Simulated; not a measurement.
# Neighbours in B₂O, shell by shell

B₂O (space group Fm3̄m, No. 225), a = 4.830 Å. Cell and atoms were relaxed with PBEsol.

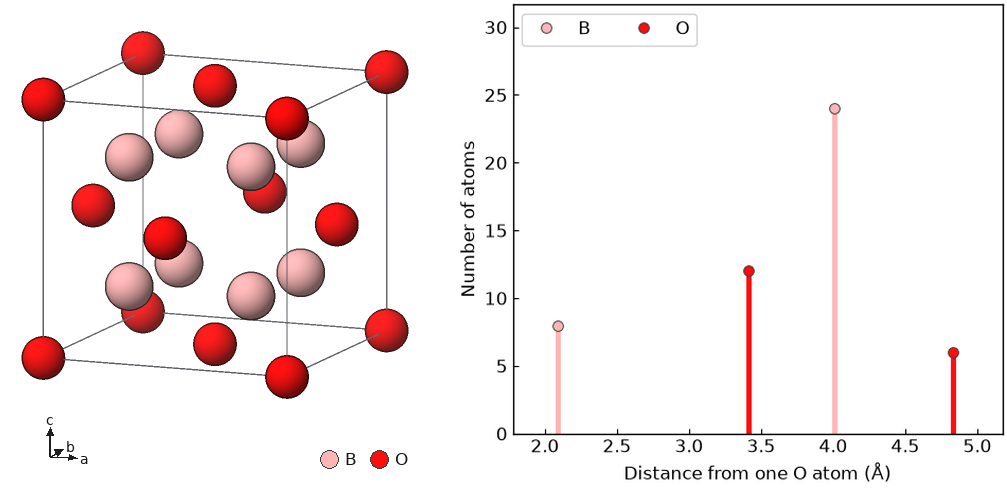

Counting outward from one O, the atoms come in shells: 8 B at 2.09 Å, 12 O at 3.42 Å, 24 B at 4.00 Å and 6 O at 4.83 Å. A pair distribution function has its peaks at these distances, each broadened by the atoms' motion. The nearest other O atoms lie 3.42 Å away, 1.63 times as far as the first shell.

| distance (Å) | element | atoms |
| --- | --- | --- |
| 2.091 | B | 8 |
| 3.415 | O | 12 |
| 4.005 | B | 24 |
| 4.830 | O | 6 |

The structure was constructed for the calculation and doesn't come from an experiment.

The run (cell relaxation, PBEsol, B2O, 3 atoms, k-mesh 16×16×16, cutoff 420 eV) took 2.2 s on 4 threads of Arm Neoverse V2, shared host.
